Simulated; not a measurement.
**Molecular dynamics of SnH$_{2}$Cl$_{2}$ (part 1 of 3)**

SnH$_{2}$Cl$_{2}$, computed with RKS B3LYP/def2-SVP.

It belongs to a series of runs on one base structure; here: dynamics from the highest image of the converged band.

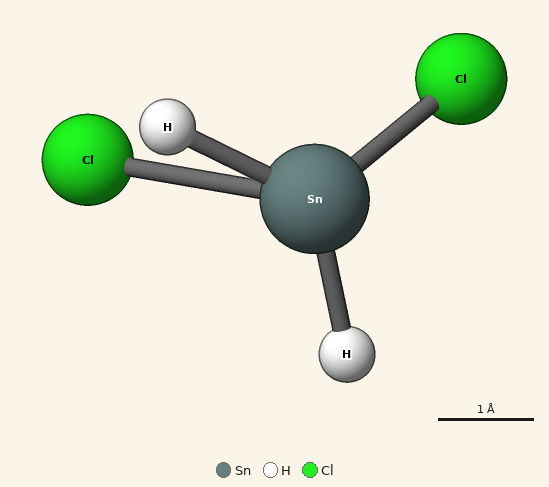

**Figure 1.** The input geometry (ball-and-stick view, seen at a tilt). Sticks mark near contacts.

### The input
```yaml
crystal:
  periodic: [false, false, false]
  atoms:
    - { symbol: Sn, position_ang: [-0.299291, 0.072749, 0.401324] }
    - { symbol: H, position_ang: [0.957409, -0.081288, 1.660281] }
    - { symbol: Cl, position_ang: [2.359517, -0.009822, 0.514527] }
    - { symbol: H, position_ang: [-0.579018, 1.347848, -0.738481] }
    - { symbol: Cl, position_ang: [-0.961718, -1.876285, -0.792352] }
basis:
  gaussian: { orbitals: def2-SVP }
hamiltonian:
  xc: b3lyp
md:
  timestep: 0.5
  n_steps: 200
  ensemble: nve
  temperature: 100.0
  initial_velocities: maxwell_boltzmann
  seed: 3025
```

Machine: 1 thread of Arm Neoverse V1, 24 GiB of memory available, shared host.

Command:
```bash
dft run input.yaml --threads 1 --pin off --max-ram 2048MiB --backend cpu --events-out ev --progress --plain --runs-dir out
```

### The program's output
```
Engine: dft, aarch64-unknown-linux-gnu
Functional definition: B3LYP
  parameter a0 = 0.2
  parameter ax = 0.72
  parameter ac = 0.81
  exchange = (1 - a0 - ax)*slater_x + ax*b88_x + a0*exact_x
  correlation = (1 - ac)*vwn_rpa_c + ac*lyp_c
822 factors; integrals over basis functions are off by at most 2.5e-4 eV
mean field evaluation 1: about -30902.9240 eV, gradient 2.0e1 eV
mean field evaluation 2: about -30898.5873 eV, gradient 4.2e1 eV
mean field evaluation 4: about -30904.2491 eV, gradient 2.4e0 eV
mean field evaluation 8: about -30904.2686 eV, gradient 2.3e-2 eV
mean field -30904.26855497 eV, -1135.7109217295 hartree, gradient 8.0e-5 eV, S^2 0.000000; 0 other end points of the search recorded, 0 dependent functions left out
the calculation of the forces begins
reference -30904.26878906 eV, -1135.7109303323 hartree; 29, 29 occupied and 43, 43 virtual orbitals, 822 factors
md step     0: t =     0.00 fs  T =   100.0 K  F+E_penalty+E_count = -30904.26855497 eV  E_kin = 0.038778 eV  conserved = -30904.22977697 eV  (23 SCF iters)
these checks for a lower state are left out or cut short: starts, cluster_reference, orbital_swaps, neighbouring_geometries, increment
822 factors; integrals over basis functions are off by at most 2.5e-4 eV
mean field evaluation 16: about -30904.2684 eV, gradient 9.6e-4 eV
mean field -30904.26839339 eV, -1135.7109157917 hartree, gradient 1.4e-5 eV, S^2 0.000000; 0 other end points of the search recorded, 0 dependent functions left out
the calculation of the forces begins
reference -30904.26862748 eV, -1135.7109243944 hartree; 29, 29 occupied and 43, 43 virtual orbitals, 822 factors
md step     1: t =     0.50 fs  T =    99.6 K  F+E_penalty+E_count = -30904.26839339 eV  E_kin = 0.038621 eV  conserved = -30904.22977285 eV  (28 SCF iters)
[... from here on the SCF iterations and repeated set-up lines of each step are left out, up to the last step ...]
md step     2: t =     1.00 fs  T =    98.5 K  F+E_penalty+E_count = -30904.26795636 eV  E_kin = 0.038191 eV  conserved = -30904.22976583 eV  (28 SCF iters)
md step     3: t =     1.50 fs  T =    96.9 K  F+E_penalty+E_count = -30904.26734942 eV  E_kin = 0.037593 eV  conserved = -30904.22975655 eV  (23 SCF iters)
md step     4: t =     2.00 fs  T =    95.3 K  F+E_penalty+E_count = -30904.26671772 eV  E_kin = 0.036973 eV  conserved = -30904.22974513 eV  (24 SCF iters)
md step     5: t =     2.50 fs  T =    94.1 K  F+E_penalty+E_count = -30904.26623679 eV  E_kin = 0.036504 eV  conserved = -30904.22973259 eV  (23 SCF iters)
md step     6: t =     3.00 fs  T =    93.8 K  F+E_penalty+E_count = -30904.26610094 eV  E_kin = 0.036381 eV  conserved = -30904.22971950 eV  (23 SCF iters)
md step     7: t =     3.50 fs  T =    94.9 K  F+E_penalty+E_count = -30904.26651440 eV  E_kin = 0.036808 eV  conserved = -30904.22970631 eV  (23 SCF iters)
md step     8: t =     4.00 fs  T =    98.0 K  F+E_penalty+E_count = -30904.26768403 eV  E_kin = 0.037991 eV  conserved = -30904.22969332 eV  (23 SCF iters)
md step     9: t =     4.50 fs  T =   103.5 K  F+E_penalty+E_count = -30904.26981443 eV  E_kin = 0.040134 eV  conserved = -30904.22968064 eV  (23 SCF iters)
md step    10: t =     5.00 fs  T =   112.0 K  F+E_penalty+E_count = -30904.27310593 eV  E_kin = 0.043438 eV  conserved = -30904.22966822 eV  (23 SCF iters)
md step    11: t =     5.50 fs  T =   124.0 K  F+E_penalty+E_count = -30904.27775553 eV  E_kin = 0.048100 eV  conserved = -30904.22965583 eV  (23 SCF iters)
md step    12: t =     6.00 fs  T =   140.1 K  F+E_penalty+E_count = -30904.28396065 eV  E_kin = 0.054318 eV  conserved = -30904.22964308 eV  (24 SCF iters)
md step    13: t =     6.50 fs  T =   160.6 K  F+E_penalty+E_count = -30904.29192567 eV  E_kin = 0.062296 eV  conserved = -30904.22962952 eV  (28 SCF iters)
md step    14: t =     7.00 fs  T =   186.3 K  F+E_penalty+E_count = -30904.30186994 eV  E_kin = 0.072255 eV  conserved = -30904.22961467 eV  (28 SCF iters)
md step    15: t =     7.50 fs  T =   217.7 K  F+E_penalty+E_count = -30904.31403628 eV  E_kin = 0.084438 eV  conserved = -30904.22959831 eV  (28 SCF iters)
md step    16: t =     8.00 fs  T =   255.6 K  F+E_penalty+E_count = -30904.32869702 eV  E_kin = 0.099116 eV  conserved = -30904.22958079 eV  (28 SCF iters)
md step    17: t =     8.50 fs  T =   300.7 K  F+E_penalty+E_count = -30904.34615283 eV  E_kin = 0.116589 eV  conserved = -30904.22956335 eV  (28 SCF iters)
md step    18: t =     9.00 fs  T =   353.7 K  F+E_penalty+E_count = -30904.36671777 eV  E_kin = 0.137169 eV  conserved = -30904.22954926 eV  (24 SCF iters)
md step    19: t =     9.50 fs  T =   415.5 K  F+E_penalty+E_count = -30904.39067795 eV  E_kin = 0.161133 eV  conserved = -30904.22954493 eV  (28 SCF iters)
md step    20: t =    10.00 fs  T =   486.5 K  F+E_penalty+E_count = -30904.41820702 eV  E_kin = 0.188645 eV  conserved = -30904.22956160 eV  (28 SCF iters)
md step    21: t =    10.50 fs  T =   566.3 K  F+E_penalty+E_count = -30904.44921459 eV  E_kin = 0.219597 eV  conserved = -30904.22961762 eV  (28 SCF iters)
md step    22: t =    11.00 fs  T =   653.4 K  F+E_penalty+E_count = -30904.48309952 eV  E_kin = 0.253359 eV  conserved = -30904.22974054 eV  (28 SCF iters)
md step    23: t =    11.50 fs  T =   743.8 K  F+E_penalty+E_count = -30904.51838618 eV  E_kin = 0.288421 eV  conserved = -30904.22996530 eV  (28 SCF iters)
md step    24: t =    12.00 fs  T =   830.2 K  F+E_penalty+E_count = -30904.55227402 eV  E_kin = 0.321948 eV  conserved = -30904.23032632 eV  (27 SCF iters)
md step    25: t =    12.50 fs  T =   901.1 K  F+E_penalty+E_count = -30904.58024585 eV  E_kin = 0.349415 eV  conserved = -30904.23083055 eV  (26 SCF iters)
md step    26: t =    13.00 fs  T =   940.5 K  F+E_penalty+E_count = -30904.59612495 eV  E_kin = 0.364715 eV  conserved = -30904.23140988 eV  (26 SCF iters)
md step    27: t =    13.50 fs  T =   932.0 K  F+E_penalty+E_count = -30904.59327468 eV  E_kin = 0.361414 eV  conserved = -30904.23186070 eV  (26 SCF iters)
md step    28: t =    14.00 fs  T =   866.1 K  F+E_penalty+E_count = -30904.56770802 eV  E_kin = 0.335869 eV  conserved = -30904.23183893 eV  (26 SCF iters)
md step    29: t =    14.50 fs  T =   752.8 K  F+E_penalty+E_count = -30904.52295726 eV  E_kin = 0.291930 eV  conserved = -30904.23102705 eV  (27 SCF iters)
md step    30: t =    15.00 fs  T =   630.7 K  F+E_penalty+E_count = -30904.47407716 eV  E_kin = 0.244572 eV  conserved = -30904.22950540 eV  (26 SCF iters)
md step    31: t =    15.50 fs  T =   561.0 K  F+E_penalty+E_count = -30904.44557347 eV  E_kin = 0.217550 eV  conserved = -30904.22802309 eV  (27 SCF iters)
md step    32: t =    16.00 fs  T =   599.3 K  F+E_penalty+E_count = -30904.46003488 eV  E_kin = 0.232410 eV  conserved = -30904.22762487 eV  (26 SCF iters)
md step    33: t =    16.50 fs  T =   759.6 K  F+E_penalty+E_count = -30904.52325572 eV  E_kin = 0.294542 eV  conserved = -30904.22871395 eV  (28 SCF iters)
md step    34: t =    17.00 fs  T =  1000.8 K  F+E_penalty+E_count = -30904.61872500 eV  E_kin = 0.388104 eV  conserved = -30904.23062126 eV  (28 SCF iters)
md step    35: t =    17.50 fs  T =  1250.5 K  F+E_penalty+E_count = -30904.71719464 eV  E_kin = 0.484932 eV  conserved = -30904.23226260 eV  (29 SCF iters)
md step    36: t =    18.00 fs  T =  1442.7 K  F+E_penalty+E_count = -30904.79245284 eV  E_kin = 0.559442 eV  conserved = -30904.23301087 eV  (26 SCF iters)
md step    37: t =    18.50 fs  T =  1542.6 K  F+E_penalty+E_count = -30904.83108310 eV  E_kin = 0.598190 eV  conserved = -30904.23289305 eV  (29 SCF iters)
md step    38: t =    19.00 fs  T =  1548.8 K  F+E_penalty+E_count = -30904.83283642 eV  E_kin = 0.600576 eV  conserved = -30904.23226020 eV  (29 SCF iters)
md step    39: t =    19.50 fs  T =  1481.2 K  F+E_penalty+E_count = -30904.80585370 eV  E_kin = 0.574396 eV  conserved = -30904.23145786 eV  (29 SCF iters)
md step    40: t =    20.00 fs  T =  1368.9 K  F+E_penalty+E_count = -30904.76153375 eV  E_kin = 0.530836 eV  conserved = -30904.23069824 eV  (30 SCF iters)
md step    41: t =    20.50 fs  T =  1240.7 K  F+E_penalty+E_count = -30904.71117047 eV  E_kin = 0.481102 eV  conserved = -30904.23006812 eV  (30 SCF iters)
md step    42: t =    21.00 fs  T =  1121.3 K  F+E_penalty+E_count = -30904.66441908 eV  E_kin = 0.434837 eV  conserved = -30904.22958234 eV  (30 SCF iters)
md step    43: t =    21.50 fs  T =  1030.7 K  F+E_penalty+E_count = -30904.62890413 eV  E_kin = 0.399680 eV  conserved = -30904.22922443 eV  (30 SCF iters)
md step    44: t =    22.00 fs  T =   983.5 K  F+E_penalty+E_count = -30904.61033872 eV  E_kin = 0.381363 eV  conserved = -30904.22897602 eV  (29 SCF iters)
md step    45: t =    22.50 fs  T =   990.0 K  F+E_penalty+E_count = -30904.61272722 eV  E_kin = 0.383896 eV  conserved = -30904.22883088 eV  (30 SCF iters)
md step    46: t =    23.00 fs  T =  1056.3 K  F+E_penalty+E_count = -30904.63841602 eV  E_kin = 0.409612 eV  conserved = -30904.22880360 eV  (30 SCF iters)
md step    47: t =    23.50 fs  T =  1183.5 K  F+E_penalty+E_count = -30904.68785799 eV  E_kin = 0.458924 eV  conserved = -30904.22893362 eV  (30 SCF iters)
md step    48: t =    24.00 fs  T =  1366.1 K  F+E_penalty+E_count = -30904.75903394 eV  E_kin = 0.529752 eV  conserved = -30904.22928228 eV  (29 SCF iters)
md step    49: t =    24.50 fs  T =  1590.2 K  F+E_penalty+E_count = -30904.84658205 eV  E_kin = 0.616663 eV  conserved = -30904.22991902 eV  (29 SCF iters)
md step    50: t =    25.00 fs  T =  1830.9 K  F+E_penalty+E_count = -30904.94087172 eV  E_kin = 0.709986 eV  conserved = -30904.23088530 eV  (30 SCF iters)
md step    51: t =    25.50 fs  T =  2051.3 K  F+E_penalty+E_count = -30905.02758258 eV  E_kin = 0.795453 eV  conserved = -30904.23212945 eV  (28 SCF iters)
md step    52: t =    26.00 fs  T =  2205.9 K  F+E_penalty+E_count = -30905.08881901 eV  E_kin = 0.855420 eV  conserved = -30904.23339939 eV  (28 SCF iters)
md step    53: t =    26.50 fs  T =  2251.6 K  F+E_penalty+E_count = -30905.10728468 eV  E_kin = 0.873138 eV  conserved = -30904.23414648 eV  (28 SCF iters)
md step    54: t =    27.00 fs  T =  2168.9 K  F+E_penalty+E_count = -30905.07465939 eV  E_kin = 0.841044 eV  conserved = -30904.23361528 eV  (25 SCF iters)
md step    55: t =    27.50 fs  T =  1987.8 K  F+E_penalty+E_count = -30905.00225067 eV  E_kin = 0.770848 eV  conserved = -30904.23140247 eV  (27 SCF iters)
md step    56: t =    28.00 fs  T =  1797.7 K  F+E_penalty+E_count = -30904.92545417 eV  E_kin = 0.697119 eV  conserved = -30904.22833530 eV  (28 SCF iters)
md step    57: t =    28.50 fs  T =  1711.9 K  F+E_penalty+E_count = -30904.89034207 eV  E_kin = 0.663849 eV  conserved = -30904.22649262 eV  (26 SCF iters)
md step    58: t =    29.00 fs  T =  1796.0 K  F+E_penalty+E_count = -30904.92384487 eV  E_kin = 0.696441 eV  conserved = -30904.22740370 eV  (26 SCF iters)
md step    59: t =    29.50 fs  T =  2017.5 K  F+E_penalty+E_count = -30905.01264856 eV  E_kin = 0.782341 eV  conserved = -30904.23030725 eV  (26 SCF iters)
md step    60: t =    30.00 fs  T =  2270.9 K  F+E_penalty+E_count = -30905.11368045 eV  E_kin = 0.880629 eV  conserved = -30904.23305147 eV  (26 SCF iters)
md step    61: t =    30.50 fs  T =  2450.3 K  F+E_penalty+E_count = -30905.18443675 eV  E_kin = 0.950188 eV  conserved = -30904.23424900 eV  (27 SCF iters)
md step    62: t =    31.00 fs  T =  2501.6 K  F+E_penalty+E_count = -30905.20400613 eV  E_kin = 0.970074 eV  conserved = -30904.23393203 eV  (27 SCF iters)
md step    63: t =    31.50 fs  T =  2427.6 K  F+E_penalty+E_count = -30905.17420495 eV  E_kin = 0.941393 eV  conserved = -30904.23281182 eV  (27 SCF iters)
md step    64: t =    32.00 fs  T =  2265.3 K  F+E_penalty+E_count = -30905.10997718 eV  E_kin = 0.878443 eV  conserved = -30904.23153457 eV  (27 SCF iters)
md step    65: t =    32.50 fs  T =  2061.3 K  F+E_penalty+E_count = -30905.02978132 eV  E_kin = 0.799336 eV  conserved = -30904.23044504 eV  (27 SCF iters)
md step    66: t =    33.00 fs  T =  1857.7 K  F+E_penalty+E_count = -30904.95002749 eV  E_kin = 0.720379 eV  conserved = -30904.22964865 eV  (27 SCF iters)
md step    67: t =    33.50 fs  T =  1686.4 K  F+E_penalty+E_count = -30904.88307402 eV  E_kin = 0.653943 eV  conserved = -30904.22913090 eV  (27 SCF iters)
md step    68: t =    34.00 fs  T =  1568.7 K  F+E_penalty+E_count = -30904.83715921 eV  E_kin = 0.608320 eV  conserved = -30904.22883886 eV  (27 SCF iters)
md step    69: t =    34.50 fs  T =  1517.1 K  F+E_penalty+E_count = -30904.81702487 eV  E_kin = 0.588300 eV  conserved = -30904.22872515 eV  (29 SCF iters)
md step    70: t =    35.00 fs  T =  1536.4 K  F+E_penalty+E_count = -30904.82454583 eV  E_kin = 0.595780 eV  conserved = -30904.22876535 eV  (30 SCF iters)
md step    71: t =    35.50 fs  T =  1624.9 K  F+E_penalty+E_count = -30904.85906758 eV  E_kin = 0.630104 eV  conserved = -30904.22896364 eV  (27 SCF iters)
md step    72: t =    36.00 fs  T =  1774.2 K  F+E_penalty+E_count = -30904.91735185 eV  E_kin = 0.687999 eV  conserved = -30904.22935251 eV  (27 SCF iters)
md step    73: t =    36.50 fs  T =  1968.0 K  F+E_penalty+E_count = -30904.99314282 eV  E_kin = 0.763160 eV  conserved = -30904.22998286 eV  (24 SCF iters)
md step    74: t =    37.00 fs  T =  2180.6 K  F+E_penalty+E_count = -30905.07651085 eV  E_kin = 0.845610 eV  conserved = -30904.23090049 eV  (27 SCF iters)
md step    75: t =    37.50 fs  T =  2375.8 K  F+E_penalty+E_count = -30905.15338533 eV  E_kin = 0.921296 eV  conserved = -30904.23208921 eV  (27 SCF iters)
md step    76: t =    38.00 fs  T =  2508.6 K  F+E_penalty+E_count = -30905.20616663 eV  E_kin = 0.972799 eV  conserved = -30904.23336776 eV  (27 SCF iters)
md step    77: t =    38.50 fs  T =  2534.0 K  F+E_penalty+E_count = -30905.21690986 eV  E_kin = 0.982638 eV  conserved = -30904.23427148 eV  (27 SCF iters)
md step    78: t =    39.00 fs  T =  2425.5 K  F+E_penalty+E_count = -30905.17460930 eV  E_kin = 0.940546 eV  conserved = -30904.23406352 eV  (27 SCF iters)
md step    79: t =    39.50 fs  T =  2201.5 K  F+E_penalty+E_count = -30905.08585082 eV  E_kin = 0.853687 eV  conserved = -30904.23216410 eV  (27 SCF iters)
md step    80: t =    40.00 fs  T =  1941.9 K  F+E_penalty+E_count = -30904.98205082 eV  E_kin = 0.753016 eV  conserved = -30904.22903435 eV  (27 SCF iters)
md step    81: t =    40.50 fs  T =  1765.1 K  F+E_penalty+E_count = -30904.91105937 eV  E_kin = 0.684481 eV  conserved = -30904.22657831 eV  (26 SCF iters)
md step    82: t =    41.00 fs  T =  1760.0 K  F+E_penalty+E_count = -30904.90921401 eV  E_kin = 0.682482 eV  conserved = -30904.22673203 eV  (26 SCF iters)
md step    83: t =    41.50 fs  T =  1921.1 K  F+E_penalty+E_count = -30904.97429160 eV  E_kin = 0.744952 eV  conserved = -30904.22933956 eV  (27 SCF iters)
md step    84: t =    42.00 fs  T =  2154.0 K  F+E_penalty+E_count = -30905.06761014 eV  E_kin = 0.835266 eV  conserved = -30904.23234382 eV  (27 SCF iters)
md step    85: t =    42.50 fs  T =  2343.7 K  F+E_penalty+E_count = -30905.14282766 eV  E_kin = 0.908835 eV  conserved = -30904.23399307 eV  (26 SCF iters)
md step    86: t =    43.00 fs  T =  2418.8 K  F+E_penalty+E_count = -30905.17195088 eV  E_kin = 0.937946 eV  conserved = -30904.23400502 eV  (27 SCF iters)
md step    87: t =    43.50 fs  T =  2367.8 K  F+E_penalty+E_count = -30905.15120297 eV  E_kin = 0.918182 eV  conserved = -30904.23302052 eV  (27 SCF iters)
md step    88: t =    44.00 fs  T =  2220.4 K  F+E_penalty+E_count = -30905.09279332 eV  E_kin = 0.861044 eV  conserved = -30904.23174970 eV  (27 SCF iters)
md step    89: t =    44.50 fs  T =  2021.6 K  F+E_penalty+E_count = -30905.01455038 eV  E_kin = 0.783937 eV  conserved = -30904.23061352 eV  (27 SCF iters)
md step    90: t =    45.00 fs  T =  1814.2 K  F+E_penalty+E_count = -30904.93325462 eV  E_kin = 0.703493 eV  conserved = -30904.22976195 eV  (27 SCF iters)
md step    91: t =    45.50 fs  T =  1631.7 K  F+E_penalty+E_count = -30904.86191905 eV  E_kin = 0.632723 eV  conserved = -30904.22919652 eV  (24 SCF iters)
md step    92: t =    46.00 fs  T =  1497.1 K  F+E_penalty+E_count = -30904.80941672 eV  E_kin = 0.580550 eV  conserved = -30904.22886636 eV  (27 SCF iters)
md step    93: t =    46.50 fs  T =  1424.3 K  F+E_penalty+E_count = -30904.78103636 eV  E_kin = 0.552316 eV  conserved = -30904.22872042 eV  (29 SCF iters)
md step    94: t =    47.00 fs  T =  1419.4 K  F+E_penalty+E_count = -30904.77914596 eV  E_kin = 0.550417 eV  conserved = -30904.22872872 eV  (30 SCF iters)
md step    95: t =    47.50 fs  T =  1482.0 K  F+E_penalty+E_count = -30904.80359576 eV  E_kin = 0.574705 eV  conserved = -30904.22889114 eV  (27 SCF iters)
md step    96: t =    48.00 fs  T =  1605.3 K  F+E_penalty+E_count = -30904.85172540 eV  E_kin = 0.622489 eV  conserved = -30904.22923655 eV  (27 SCF iters)
md step    97: t =    48.50 fs  T =  1774.6 K  F+E_penalty+E_count = -30904.91797568 eV  E_kin = 0.688159 eV  conserved = -30904.22981655 eV  (27 SCF iters)
md step    98: t =    49.00 fs  T =  1966.4 K  F+E_penalty+E_count = -30904.99322462 eV  E_kin = 0.762539 eV  conserved = -30904.23068514 eV  (27 SCF iters)
md step    99: t =    49.50 fs  T =  2146.5 K  F+E_penalty+E_count = -30905.06420272 eV  E_kin = 0.832355 eV  conserved = -30904.23184731 eV  (27 SCF iters)
md step   100: t =    50.00 fs  T =  2271.0 K  F+E_penalty+E_count = -30905.11379521 eV  E_kin = 0.880633 eV  conserved = -30904.23316233 eV  (27 SCF iters)
md step   101: t =    50.50 fs  T =  2293.7 K  F+E_penalty+E_count = -30905.12367318 eV  E_kin = 0.889459 eV  conserved = -30904.23421462 eV  (27 SCF iters)
md step   102: t =    51.00 fs  T =  2183.4 K  F+E_penalty+E_count = -30905.08096361 eV  E_kin = 0.846683 eV  conserved = -30904.23428034 eV  (27 SCF iters)
md step   103: t =    51.50 fs  T =  1950.2 K  F+E_penalty+E_count = -30904.98892614 eV  E_kin = 0.756262 eV  conserved = -30904.23266415 eV  (27 SCF iters)
md step   104: t =    52.00 fs  T =  1667.0 K  F+E_penalty+E_count = -30904.87598975 eV  E_kin = 0.646414 eV  conserved = -30904.22957574 eV  (27 SCF iters)
md step   105: t =    52.50 fs  T =  1454.3 K  F+E_penalty+E_count = -30904.79072957 eV  E_kin = 0.563964 eV  conserved = -30904.22676594 eV  (27 SCF iters)
md step   106: t =    53.00 fs  T =  1415.9 K  F+E_penalty+E_count = -30904.77547489 eV  E_kin = 0.549057 eV  conserved = -30904.22641745 eV  (27 SCF iters)
md step   107: t =    53.50 fs  T =  1564.3 K  F+E_penalty+E_count = -30904.83542238 eV  E_kin = 0.606608 eV  conserved = -30904.22881461 eV  (27 SCF iters)
```

Time and hardware: the B3LYP/def2-SVP dynamics run behind this (5 atoms in its input) needed 9.2 min (wall time) on one thread of Arm Neoverse V1. The machine was shared, so the time is rough. The program was a development build.
